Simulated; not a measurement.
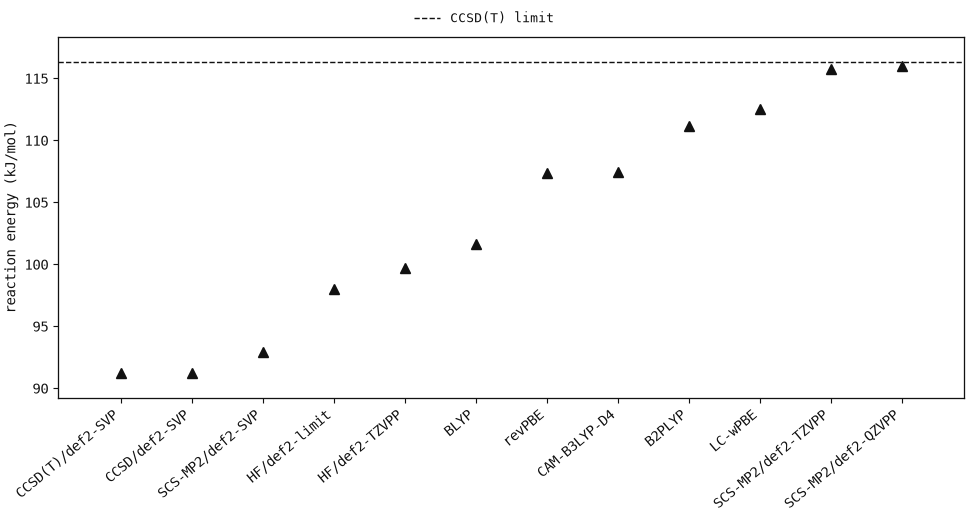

Electronic reaction energy of CH₃Cl₃Ge ([CH3][Ge]([Cl])([Cl])[Cl]) + SnH₂O₂F₂ ([OH][Sn]([OH])([F])[F]) → CH₄F₂O₂Sn (C[O][Sn]([OH])([F])[F]) + GeHCl₃ ([Cl][GeH]([Cl])[Cl]) (SMILES in brackets) at several levels (functionals in def2-TZVPP unless a basis is named), isolated molecules at PBE0-D4 triple-zeta geometries, minima by their frequencies, no zero-point or thermal terms. The line is frozen-core CCSD(T) at the basis limit (MP2 extrapolated from triple and quadruple zeta, plus CCSD(T) less MP2 in a smaller set). B2PLYP holds a correlation term that converges slowly with the basis, so part of the distance to the limit is basis error. No dispersion term is added to BLYP, revPBE, B2PLYP and LC-wPBE. The distance of CCSD(T)/def2-SVP, CCSD/def2-SVP, SCS-MP2/def2-SVP, SCS-MP2/def2-TZVPP and SCS-MP2/def2-QZVPP to the limit includes basis error. Core potentials past Kr.

> What do zero-point energy and temperature add?

Zero-point change −1.0 kJ/mol; at 298.15 K and 1 bar the CCSD(T) limit plus thermal terms gives an enthalpy of reaction of 114.2 and a free energy of 110.7 kJ/mol (harmonic PBE0-D4 modes, ideal gas).

> Give the values.

| level | kJ/mol | less CCSD(T) limit |
| --- | --- | --- |
| CCSD(T)/def2-SVP | 91.2 | −25.1 |
| CCSD/def2-SVP | 91.3 | −25.1 |
| SCS-MP2/def2-SVP | 92.9 | −23.4 |
| HF/def2-limit | 98.0 | −18.3 |
| HF/def2-TZVPP | 99.7 | −16.6 |
| BLYP | 101.6 | −14.7 |
| revPBE | 107.4 | −9.0 |
| CAM-B3LYP-D4 | 107.5 | −8.9 |
| B2PLYP | 111.2 | −5.2 |
| LC-wPBE | 112.5 | −3.8 |
| SCS-MP2/def2-TZVPP | 115.7 | −0.6 |
| SCS-MP2/def2-QZVPP | 116.0 | −0.3 |
| CCSD(T) limit | 116.3 | 0.0 |

Caveats: no scalar relativity up to krypton; outer-core shells are correlated without core-valence functions, which makes the correlated values less sure; spin-orbit coupling is left out, and with Sn it can shift these values; one conformer of each flexible molecule.
